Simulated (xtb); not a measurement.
# Run report: CH$_{3}$CuF$_{3}$N, frequency calculation

CH$_{3}$CuF$_{3}$N (Cu(NH3)(CF3)), SMILES [NH3]->[Cu][C](F)(F)F, computed with GFN2-xTB (xtb 6.7.1).

The run did not end well. The geometry was optimised with GFN2-xTB.

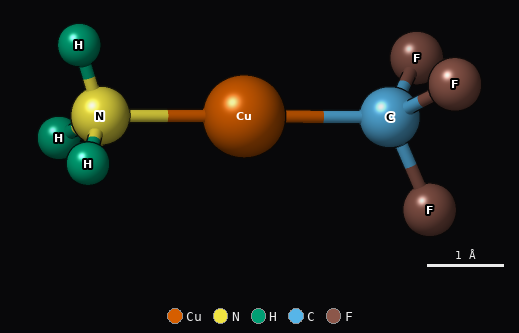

Figure 1. The structure (ball-and-stick view, seen at a tilt). Sticks mark near contacts.

Input file (struc.xyz):
```
9

Cu    -0.00036900     0.00006400     0.09830400
N     -0.00377600    -0.01468000     2.06649100
H     -0.79072300     0.53012200     2.41185900
H      0.86305000     0.38992200     2.41333000
H     -0.08517600    -0.97205600     2.40146500
C      0.00336000     0.01364700    -1.89476600
F     -1.09740200    -0.56276800    -2.50489400
F      1.05818500    -0.64643400    -2.50122300
F      0.05285000     1.26217400    -2.49056600
```

File detailed.inp:
```
$hess
   sccacc=3
$end
```

Machine: 1 thread of Intel Xeon (Granite Rapids), 64 GiB of memory available, shared host.

Command:
```bash
xtb struc.xyz --input detailed.inp --gfn2 --hess | tee xtb.out
```

Output:
```
* xtb version 6.7.1
   ID    Z sym.   atoms
    1   29 Cu     1
    2    7 N      2
    3    1 H      3-5
    4    6 C      6
    5    9 F      7-9

           -------------------------------------------------
          |                Calculation Setup                |
           -------------------------------------------------

          program call               : xtb struc.xyz --input detailed.inp --gfn2 --hess
          coordinate file            : struc.xyz
          omp threads                :                     1

           -------------------------------------------------
          |                 G F N 2 - x T B                 |
           -------------------------------------------------

      * Hamiltonian:
        H0-scaling (s, p, d)           1.850000    2.230000    2.230000
        zeta-weighting                 0.500000
      * Dispersion:
        s8                             2.700000
        a1                             0.520000
        a2                             5.000000
        s9                             5.000000
      * Repulsion:
        kExp                           1.500000    1.000000
        rExp                           1.000000
      * Coulomb:
        alpha                          2.000000
        third order                    shell-resolved
        anisotropic                    true
        a3                             3.000000
        a5                             4.000000
        cn-shift                       1.200000
        cn-exp                         4.000000
        max-rad                        5.000000

          ...................................................
          :                      SETUP                      :
          :.................................................:
          :  # basis functions                  33          :
          :  # atomic orbitals                  32          :
          :  # shells                           16          :
          :  # electrons                        44          :
          :  max. iterations                   250          :
          :  Hamiltonian                  GFN2-xTB          :
          :  restarted?                      false          :
          :  GBSA solvation                  false          :
          :  PC potential                    false          :
          :  electronic temp.          300.0000000     K    :
          :  accuracy                    1.0000000          :
          :  -> integral cutoff          0.2500000E+02      :
          :  -> integral neglect         0.1000000E-07      :
          :  -> SCF convergence          0.1000000E-05 Eh   :
          :  -> wf. convergence          0.1000000E-03 e    :
          :  Broyden damping             0.4000000          :
          :  net charge                          0          :
          :  unpaired electrons                  0          :
          ...................................................

 iter      E             dE          RMSdq      gap      omega  full diag
   1    -24.6851553 -0.246852E+02  0.767E+00    7.71       0.0  T
   2    -24.7561135 -0.709582E-01  0.360E+00    7.89       1.0  T
   3    -24.7581393 -0.202583E-02  0.172E+00    7.51       1.0  T
   4    -24.7587391 -0.599850E-03  0.412E-01    7.26       1.0  T
   5    -24.7588660 -0.126871E-03  0.314E-01    7.28       1.0  T
   6    -24.7589102 -0.441503E-04  0.551E-02    7.37       1.0  T
   7    -24.7589086  0.151745E-05  0.195E-02    7.33       1.7  T
   8    -24.7589123 -0.365337E-05  0.345E-03    7.33       9.7  T
   9    -24.7589123 -0.105634E-07  0.171E-03    7.33      19.5  T
  10    -24.7589123 -0.125821E-08  0.640E-04    7.33      52.1  T
  11    -24.7589123 -0.921968E-09  0.958E-05    7.33     348.0  T

   *** convergence criteria satisfied after 11 iterations ***

         #    Occupation            Energy/Eh            Energy/eV
      -------------------------------------------------------------
         1        2.0000           -0.7991071             -21.7448
       ...           ...                  ...                  ...
        16        2.0000           -0.4537387             -12.3469
        17        2.0000           -0.4067084             -11.0671
        18        2.0000           -0.3866876             -10.5223
        19        2.0000           -0.3866875             -10.5223
        20        2.0000           -0.3729321             -10.1480
        21        2.0000           -0.3729320             -10.1480
        22        2.0000           -0.3632763              -9.8853 (HOMO)
        23                         -0.0937565              -2.5512 (LUMO)
        24                         -0.0694489              -1.8898
        25                         -0.0694435              -1.8897
        26                          0.0782051               2.1281
        27                          0.0782187               2.1284
       ...                                ...                  ...
        32                          0.3189995               8.6804
      -------------------------------------------------------------
                  HL-Gap            0.2695198 Eh            7.3340 eV
             Fermi-level           -0.2285164 Eh           -6.2182 eV

 SCC (total)                   0 d,  0 h,  0 min,  0.004 sec
 SCC setup                      ...        0 min,  0.000 sec (  1.502%)
 Dispersion                     ...        0 min,  0.000 sec (  0.706%)
 classical contributions        ...        0 min,  0.000 sec (  0.262%)
 integral evaluation            ...        0 min,  0.001 sec ( 19.159%)
 iterations                     ...        0 min,  0.002 sec ( 47.187%)
 molecular gradient             ...        0 min,  0.001 sec ( 29.386%)
 printout                       ...        0 min,  0.000 sec (  1.629%)

         :::::::::::::::::::::::::::::::::::::::::::::::::::::
         ::                     SUMMARY                     ::
         :::::::::::::::::::::::::::::::::::::::::::::::::::::
         :: total energy             -24.678870318070 Eh    ::
         :: gradient norm              0.000046543516 Eh/a0 ::
         :: HOMO-LUMO gap              7.334005828043 eV    ::
         ::.................................................::
         :: SCC energy               -24.758907946952 Eh    ::
         :: -> isotropic ES            0.069189753776 Eh    ::
         :: -> anisotropic ES         -0.002052397686 Eh    ::
         :: -> anisotropic XC         -0.021899709788 Eh    ::
         :: -> dispersion             -0.003706994836 Eh    ::
         :: repulsion energy           0.080037628882 Eh    ::
         :: add. restraining           0.000000000000 Eh    ::
         :: total charge              -0.000000000000 e     ::
         :::::::::::::::::::::::::::::::::::::::::::::::::::::

           -------------------------------------------------
          |                Numerical Hessian                |
           -------------------------------------------------
step length          :   0.00500
SCC accuracy         :   3.00000
Hessian scale factor :   1.00000
frozen atoms in %    :   0.00000    0
RMS gradient         :   0.00005
estimated CPU  time      0.00 min

writing file <hessian>.

 projected vibrational frequencies (cm⁻¹)
eigval :       -0.00    -0.00     0.00     0.00     0.00     0.00
eigval :       38.71    72.54    72.57   189.28   189.30   200.26
eigval :      403.75   447.88   447.94   514.33   514.37   606.72
eigval :      899.56   899.89  1097.43  1176.55  1490.21  1490.95
eigval :     3387.58  3405.45  3405.76
           -------------------------------------------------
          |                Property Printout                |
           -------------------------------------------------

    * Orbital Energies and Occupations

         #    Occupation            Energy/Eh            Energy/eV
      -------------------------------------------------------------
         1        2.0000           -0.7991060             -21.7448
       ...           ...                  ...                  ...
        10        2.0000           -0.5351327             -14.5617
        11        2.0000           -0.5211181             -14.1803
        12        2.0000           -0.4693357             -12.7713
        13        2.0000           -0.4693349             -12.7713
        14        2.0000           -0.4556845             -12.3998
        15        2.0000           -0.4537397             -12.3469
        16        2.0000           -0.4537375             -12.3468
        17        2.0000           -0.4067084             -11.0671
        18        2.0000           -0.3866895             -10.5224
        19        2.0000           -0.3866894             -10.5224
        20        2.0000           -0.3729340             -10.1480
        21        2.0000           -0.3729339             -10.1480
        22        2.0000           -0.3632772              -9.8853 (HOMO)
        23                         -0.0937564              -2.5512 (LUMO)
        24                         -0.0694491              -1.8898
        25                         -0.0694436              -1.8897
        26                          0.0782058               2.1281
        27                          0.0782193               2.1285
        28                          0.1006502               2.7388
        29                          0.1266052               3.4451
        30                          0.1266662               3.4468
        31                          0.1895674               5.1584
        32                          0.3189994               8.6804
      -------------------------------------------------------------
                  HL-Gap            0.2695208 Eh            7.3340 eV
             Fermi-level           -0.2285168 Eh           -6.2183 eV

     #   Z          covCN         q      C6AA      α(0)
     1  29 Cu       1.608     0.099   147.782    27.681
     2   7 N        3.347    -0.290    27.462     7.783
     3   1 H        0.860     0.211     1.051     1.606
     4   1 H        0.860     0.211     1.051     1.606
     5   1 H        0.860     0.211     1.051     1.606
     6   6 C        3.186     0.328    21.087     7.493
     7   9 F        0.788    -0.257    11.840     4.065
     8   9 F        0.788    -0.257    11.840     4.064
     9   9 F        0.788    -0.257    11.840     4.065

 Mol. C6AA /au·bohr⁶  :       1194.009613
 Mol. C8AA /au·bohr⁸  :      43161.779162
 Mol. α(0) /au        :         59.967592

Wiberg/Mayer (AO) data.
largest (>0.10) Wiberg bond orders for each atom

 ---------------------------------------------------------------------------
     #   Z sym  total        # sym  WBO       # sym  WBO       # sym  WBO
 ---------------------------------------------------------------------------
     1  29 Cu   1.411 --     6 C    0.773     2 N    0.563
     2   7 N    3.421 --     3 H    0.942     5 H    0.942     4 H    0.942
                             1 Cu   0.563
     3   1 H    0.955 --     2 N    0.942
     4   1 H    0.955 --     2 N    0.942
     5   1 H    0.955 --     2 N    0.942
     6   6 C    3.584 --     8 F    0.927     7 F    0.927     9 F    0.927
                             1 Cu   0.773
     7   9 F    1.024 --     6 C    0.927
     8   9 F    1.024 --     6 C    0.927
     9   9 F    1.024 --     6 C    0.927
 ---------------------------------------------------------------------------

Topologies differ in total number of bonds
Writing topology from bond orders to xtbtopo.mol

molecular dipole:
                 x           y           z       tot (Debye)
 q only:       -0.008      -0.030       4.236
   full:       -0.008      -0.033       4.721      12.001
molecular quadrupole (traceless):
                xx          xy          yy          xz          yz          zz
 q only:        1.590      -0.000       1.589       0.009       0.033      -3.179
  q+dip:        0.197      -0.000       0.196       0.001       0.004      -0.393
   full:        1.234      -0.000       1.233       0.007       0.026      -2.467
Molecule has the following symmetry elements: (C3) (sigma)
WARNING: These symmetry elements match no point group I know of. Sorry.
Trying fallback mode to highest recognized Axis...
```

Standard error:
```
*** buffer overflow detected ***: terminated
Program received signal SIGABRT: Process abort signal.
Backtrace for this error:
```

Outcome:

```csv
quantity,value
outcome,ended with an error
electrons treated,44
total energy,−24.678870 hartree
dispersion energy,−0.003707 hartree
basis functions,33
HOMO,−9.89 eV
LUMO,−2.55 eV
dipole moment,12.00 D
"wavenumbers, lowest and highest",39 and 3406 cm⁻¹
peak memory,0.071 GiB
```

Diagnosis:

Settings noted for this run: method = gfn2-xtb; task = frequencies; x = {"hess_scc_accuracy": 3}; geo = {"prev": "A"}. The run ended with an error.

Cost: the xtb run behind this (9 atoms in its input) lasted 0.18 s of wall time on one thread of Intel Xeon 6975P-C (Granite Rapids). The machine was shared, so the time is rough.
